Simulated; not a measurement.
# Molecular dynamics of B2SiNH6F (part 2 of 2)

B2SiNH6F; RKS PBE-d4/6-31G*. The geometry comes from this level: PBE0-D4/def2-TZVP.

Geometry of the input (Å):
```
B  -0.9277  -0.0182  1.2872
N  0.0314  -0.1679  0.2364
B  1.2431  -0.8984  0.4478
Si -0.2446  0.6198  -1.2999
F  0.3620  2.0944  -1.2458
H  -0.7291  -0.5457  2.3397
H  -1.9134  0.6338  1.0926
H  2.0460  -0.9703  -0.4380
H  1.4328  -1.4233  1.5031
H  0.4619  -0.1197  -2.3650
H  -1.6972  0.7385  -1.5375
```

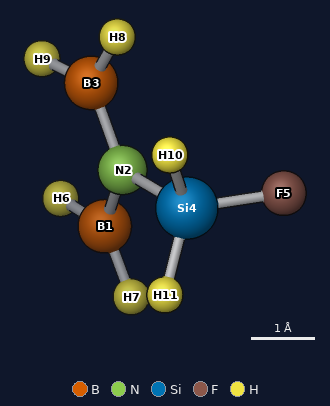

**Figure 1.** The geometry at step 13 of the log (ball-and-stick view, seen at a tilt; atoms are numbered from 1 in the order of the input).

Trajectory as extended XYZ, continued
```
11
Properties=species:S:1:pos:R:3:forces:R:3 step=6 time_fs=6.0 energy=-13526.01313 temperature=126.0
B    -0.9344   -0.0026    1.2874   -0.4308  -0.2729   0.3067
N     0.0175   -0.1585    0.2209    1.4170  -1.2130   1.4545
B     1.2732   -0.9455    0.4708   -1.0930   0.8751  -0.6198
Si   -0.2360    0.6413   -1.2931   -1.7548  -2.1942  -0.9497
F     0.3462    2.0827   -1.2638    0.7921   2.6233   0.0909
H    -0.7219   -0.5854    2.3312   -0.0382   0.1885  -0.1253
H    -1.9668    0.6414    1.1421    0.4267  -0.0959  -0.0573
H     2.0711   -0.9219   -0.4441    0.0239  -0.1647   0.2509
H     1.4498   -1.5482    1.5085   -0.1387   0.2091  -0.2220
H     0.5456   -0.0832   -2.3396   -0.1640  -0.1111  -0.0825
H    -1.7784    0.6398   -1.4901    0.9599   0.1559  -0.0464
11
Properties=species:S:1:pos:R:3:forces:R:3 step=7 time_fs=7.0 energy=-13526.00583 temperature=119.7
B    -0.9376    0.0001    1.2879   -0.0659  -0.5368   0.3777
N     0.0180   -0.1595    0.2212    1.4145  -1.2125   1.5068
B     1.2749   -0.9505    0.4721   -0.9939   0.7385  -0.4269
Si   -0.2368    0.6429   -1.2928   -1.3096  -2.3712  -1.0410
F     0.3449    2.0849   -1.2666    0.7584   2.6150   0.0927
H    -0.7204   -0.5899    2.3317   -0.0663   0.2399  -0.1931
H    -1.9586    0.6362    1.1502    0.1749   0.0772  -0.1146
H     2.0819   -0.9184   -0.4449   -0.0923  -0.1747   0.3792
H     1.4519   -1.5728    1.5205   -0.2032   0.4205  -0.5623
H     0.5609   -0.0862   -2.3454   -0.3099   0.0105   0.0830
H    -1.7606    0.6261   -1.4822    0.6933   0.1936  -0.1016
11
Properties=species:S:1:pos:R:3:forces:R:3 step=8 time_fs=8.0 energy=-13526.00074 temperature=115.5
B    -0.9409    0.0022    1.2888    0.3319  -0.7817   0.3915
N     0.0196   -0.1613    0.2226    1.3559  -1.1637   1.5011
B     1.2756   -0.9547    0.4730   -0.9107   0.6331  -0.2858
Si   -0.2380    0.6436   -1.2928   -0.7172  -2.4261  -1.0489
F     0.3440    2.0885   -1.2694    0.6900   2.5070   0.0922
H    -0.7195   -0.5922    2.3303   -0.0852   0.2551  -0.2002
H    -1.9486    0.6318    1.1572   -0.1138   0.2682  -0.1736
H     2.0918   -0.9165   -0.4421   -0.1721  -0.1770   0.4474
H     1.4520   -1.5933    1.5271   -0.2446   0.5591  -0.7683
H     0.5732   -0.0891   -2.3503   -0.4243   0.1055   0.2113
H    -1.7361    0.6143   -1.4752    0.2902   0.2205  -0.1668
11
Properties=species:S:1:pos:R:3:forces:R:3 step=9 time_fs=9.0 energy=-13526.00149 temperature=116.4
B    -0.9439    0.0037    1.2899    0.6781  -0.9546   0.3375
N     0.0221   -0.1639    0.2250    1.2455  -1.0693   1.4370
B     1.2756   -0.9585    0.4737   -0.8572   0.5722  -0.2047
Si   -0.2395    0.6436   -1.2933   -0.0260  -2.3536  -0.9668
F     0.3434    2.0933   -1.2722    0.5907   2.3084   0.0904
H    -0.7194   -0.5920    2.3271   -0.0930   0.2304  -0.1421
H    -1.9398    0.6300    1.1625   -0.3615   0.4290  -0.2239
H     2.1001   -0.9163   -0.4350   -0.2046  -0.1698   0.4455
H     1.4497   -1.6085    1.5264   -0.2614   0.6104  -0.8234
H     0.5816   -0.0910   -2.3532   -0.4940   0.1629   0.2874
H    -1.7089    0.6046   -1.4698   -0.2167   0.2341  -0.2369
11
Properties=species:S:1:pos:R:3:forces:R:3 step=10 time_fs=10.0 energy=-13526.01341 temperature=126.9
B    -0.9462    0.0043    1.2914    0.8846  -1.0044   0.2160
N     0.0254   -0.1672    0.2283    1.0872  -0.9329   1.3162
B     1.2747   -0.9617    0.4742   -0.8357   0.5602  -0.1864
Si   -0.2410    0.6427   -1.2940    0.6701  -2.1627  -0.8032
F     0.3431    2.0992   -1.2749    0.4672   2.0341   0.0882
H    -0.7203   -0.5896    2.3225   -0.0900   0.1690  -0.0261
H    -1.9344    0.6322    1.1656   -0.4847   0.5070  -0.2547
H     2.1064   -0.9178   -0.4236   -0.1864  -0.1522   0.3736
H     1.4450   -1.6179    1.5178   -0.2544   0.5689  -0.7269
H     0.5851   -0.0913   -2.3533   -0.5122   0.1781   0.3051
H    -1.6838    0.5971   -1.4667   -0.7458   0.2349  -0.3016
11
Properties=species:S:1:pos:R:3:forces:R:3 step=11 time_fs=11.0 energy=-13526.04054 temperature=150.1
B    -0.9478    0.0041    1.2931    0.9029  -0.9090   0.0427
N     0.0295   -0.1712    0.2326    0.8850  -0.7586   1.1435
B     1.2732   -0.9644    0.4745   -0.8397   0.5977  -0.2347
Si   -0.2423    0.6411   -1.2950    1.2281  -1.8733  -0.5792
F     0.3431    2.1062   -1.2776    0.3282   1.7028   0.0860
H    -0.7219   -0.5856    2.3176   -0.0794   0.0825   0.1278
H    -1.9337    0.6394    1.1663   -0.4368   0.4704  -0.2594
H     2.1109   -0.9207   -0.4087   -0.1217  -0.1248   0.2413
H     1.4378   -1.6218    1.5022   -0.2252   0.4343  -0.4862
H     0.5838   -0.0899   -2.3506   -0.4766   0.1501   0.2631
H    -1.6657    0.5919   -1.4665   -1.1649   0.2278  -0.3449
11
Properties=species:S:1:pos:R:3:forces:R:3 step=12 time_fs=12.0 energy=-13526.08071 temperature=184.0
B    -0.9486    0.0030    1.2948    0.7548  -0.6947  -0.1471
N     0.0343   -0.1757    0.2377    0.6429  -0.5510   0.9269
B     1.2709   -0.9665    0.4746   -0.8515   0.6762  -0.3479
Si   -0.2431    0.6388   -1.2963    1.5004  -1.5106  -0.3214
F     0.3432    2.1141   -1.2802    0.1827   1.3339   0.0844
H    -0.7244   -0.5808    2.3140   -0.0673  -0.0097   0.2858
H    -1.9372    0.6510    1.1646   -0.2365   0.3274  -0.2387
H     2.1142   -0.9247   -0.3915   -0.0237  -0.0896   0.0686
H     1.4285   -1.6216    1.4820   -0.1778   0.2168  -0.1243
H     0.5779   -0.0871   -2.3453   -0.3892   0.0815   0.1645
H    -1.6589    0.5888   -1.4696   -1.3347   0.2197  -0.3507
11
Properties=species:S:1:pos:R:3:forces:R:3 step=13 time_fs=13.0 energy=-13526.12272 temperature=219.3
B    -0.9487    0.0013    1.2964    0.5175  -0.4285  -0.3040
N     0.0394   -0.1806    0.2434    0.3656  -0.3154   0.6762
B     1.2678   -0.9681    0.4744   -0.8391   0.7667  -0.5007
Si   -0.2435    0.6360   -1.2976    1.4186  -1.0985  -0.0543
F     0.3434    2.1227   -1.2828    0.0387   0.9451   0.0831
H    -0.7274   -0.5761    2.3131   -0.0617  -0.0833   0.4052
H    -1.9429    0.6657    1.1605    0.0438   0.1218  -0.2005
H     2.1174   -0.9297   -0.3736    0.0841  -0.0500  -0.1143
H     1.4175   -1.6193    1.4606   -0.1205  -0.0511   0.3017
H     0.5683   -0.0835   -2.3384   -0.2575  -0.0211   0.0183
H    -1.6648    0.5879   -1.4760   -1.1897   0.2142  -0.3107
11
Properties=species:S:1:pos:R:3:forces:R:3 step=14 time_fs=14.0 energy=-13526.15235 temperature=244.4
B    -0.9484   -0.0008    1.2977    0.2790  -0.1850  -0.3802
N     0.0448   -0.1857    0.2496    0.0590  -0.0575   0.4024
B     1.2640   -0.9690    0.4737   -0.7584   0.8093  -0.6288
Si   -0.2433    0.6328   -1.2990    1.0437  -0.6588   0.2026
F     0.3437    2.1317   -1.2853   -0.0975   0.5511   0.0820
H    -0.7311   -0.5722    2.3161   -0.0686  -0.1168   0.4470
H    -1.9482    0.6817    1.1546    0.3207  -0.0919  -0.1552
H     2.1213   -0.9351   -0.3568    0.1710  -0.0104  -0.2713
H     1.4053   -1.6174    1.4421   -0.0670  -0.3045   0.6898
H     0.5562   -0.0801   -2.3314   -0.0976  -0.1444  -0.1570
H    -1.6821    0.5890   -1.4854   -0.7844   0.2089  -0.2313
11
Properties=species:S:1:pos:R:3:forces:R:3 step=16 time_fs=16.0 energy=-13526.16046 temperature=252.0
B    -0.9471   -0.0054    1.2994    0.0119   0.0604  -0.2190
N     0.0555   -0.1958    0.2626   -0.6059   0.4933  -0.1681
B     1.2545   -0.9686    0.4707   -0.2471   0.4666  -0.4789
Si   -0.2421    0.6260   -1.3014    0.0393   0.1986   0.5993
F     0.3439    2.1504   -1.2903   -0.3319  -0.2068   0.0792
H    -0.7406   -0.5675    2.3343   -0.1183  -0.0460   0.2505
H    -1.9476    0.7092    1.1386    0.6428  -0.3848  -0.0772
H     2.1344   -0.9459   -0.3319    0.1725   0.0538  -0.3931
H     1.3793   -1.6240    1.4270   -0.0214  -0.4546   0.8934
H     0.5308   -0.0787   -2.3235    0.1960  -0.3602  -0.4620
H    -1.7342    0.5971   -1.5099    0.2621   0.1798  -0.0241
11
Properties=species:S:1:pos:R:3:forces:R:3 step=17 time_fs=17.0 energy=-13526.14846 temperature=241.8
B    -0.9464   -0.0076    1.2998    0.0137   0.0531  -0.0244
N     0.0604   -0.2005    0.2690   -0.9347   0.7625  -0.4406
B     1.2492   -0.9677    0.4685    0.1765   0.0487  -0.1581
Si   -0.2414    0.6226   -1.3023   -0.3144   0.5516   0.6844
F     0.3438    2.1597   -1.2927   -0.4261  -0.5531   0.0776
H    -0.7469   -0.5662    2.3477   -0.1467   0.0291   0.0593
H    -1.9385    0.7179    1.1293    0.6416  -0.4234  -0.0548
H     2.1436   -0.9507   -0.3250    0.0716   0.0744  -0.3448
H     1.3660   -1.6338    1.4324   -0.0284  -0.2977   0.6423
H     0.5203   -0.0827   -2.3255    0.2678  -0.3978  -0.5123
H    -1.7589    0.6038   -1.5230    0.6790   0.1525   0.0713
11
Properties=species:S:1:pos:R:3:forces:R:3 step=18 time_fs=18.0 energy=-13526.12885 temperature=225.0
B    -0.9457   -0.0097    1.3003    0.0977  -0.0177   0.1871
N     0.0646   -0.2046    0.2751   -1.2310   1.0051  -0.6894
B     1.2442   -0.9668    0.4662    0.6414  -0.4426   0.2323
Si   -0.2408    0.6194   -1.3030   -0.4835   0.8204   0.6703
F     0.3435    2.1687   -1.2951   -0.5038  -0.8686   0.0759
H    -0.7546   -0.5645    2.3617   -0.1653   0.0990  -0.1353
H    -1.9234    0.7227    1.1195    0.5284  -0.3813  -0.0467
H     2.1535   -0.9548   -0.3214   -0.0724   0.0874  -0.2479
H     1.3524   -1.6465    1.4439   -0.0367  -0.0559   0.2653
H     0.5123   -0.0905   -2.3325    0.2661  -0.3654  -0.4609
H    -1.7772    0.6120   -1.5354    0.9593   0.1197   0.1493
11
Properties=species:S:1:pos:R:3:forces:R:3 step=19 time_fs=19.0 energy=-13526.10270 temperature=202.8
B    -0.9449   -0.0119    1.3009    0.2465  -0.1280   0.3722
N     0.0679   -0.2080    0.2807   -1.4656   1.2007  -0.9060
B     1.2397   -0.9662    0.4640    1.0689  -0.9043   0.5952
Si   -0.2404    0.6164   -1.3035   -0.4713   1.0020   0.5693
F     0.3430    2.1772   -1.2974   -0.5648  -1.1489   0.0744
H    -0.7639   -0.5619    2.3744   -0.1681   0.1439  -0.2918
H    -1.9032    0.7237    1.1093    0.3154  -0.2626  -0.0533
H     2.1627   -0.9580   -0.3202   -0.2243   0.0930  -0.1339
H     1.3384   -1.6597    1.4580   -0.0330   0.1882  -0.1166
H     0.5069   -0.1018   -2.3439    0.1995  -0.2685  -0.3159
H    -1.7862    0.6213   -1.5464    1.0967   0.0844   0.2063
11
Properties=species:S:1:pos:R:3:forces:R:3 step=20 time_fs=20.0 energy=-13526.07485 temperature=179.3
B    -0.9439   -0.0142    1.3018    0.4294  -0.2483   0.4978
N     0.0702   -0.2106    0.2857   -1.6086   1.3302  -1.0855
B     1.2361   -0.9665    0.4624    1.3872  -1.2566   0.8693
Si   -0.2401    0.6139   -1.3038   -0.3068   1.1126   0.4183
F     0.3421    2.1852   -1.2997   -0.6090  -1.3914   0.0729
H    -0.7748   -0.5579    2.3842   -0.1527   0.1517  -0.3808
H    -1.8799    0.7223    1.0986    0.0322  -0.0855  -0.0715
H     2.1697   -0.9603   -0.3202   -0.3491   0.0916  -0.0321
H     1.3241   -1.6712    1.4710   -0.0114   0.3754  -0.4180
H     0.5034   -0.1156   -2.3583    0.0938  -0.1296  -0.1109
H    -1.7848    0.6315   -1.5554    1.0951   0.0498   0.2405
```

Key numbers

| quantity | value |
| --- | --- |
| outcome | finished |
| mean temperature over the second half | 207 K |
| trajectory | 20 steps, 20 fs |
| ensemble | nve |
| temperature in the input | 300 K |
| time step | 1 fs |
| potential energy (last step) | −13526.0749 eV |
| mean-field energy (last step) | −13525.8517 eV |
| dispersion energy (last step) | −0.2232 eV |
| SCF solution under orbital rotations (last step) | stable |
| largest force (length of the vector) (last step) | 2.353 eV/Å |
| dipole moment (last step) | 1.28 D |
| wall time | 20 s (CPU time 73 s) |
| peak memory | 0.13 GiB |

Remarks

So short a trajectory is not equilibrated.

Hardware used: 4 threads of Arm Neoverse V2. The host was shared, and the program was a development build.
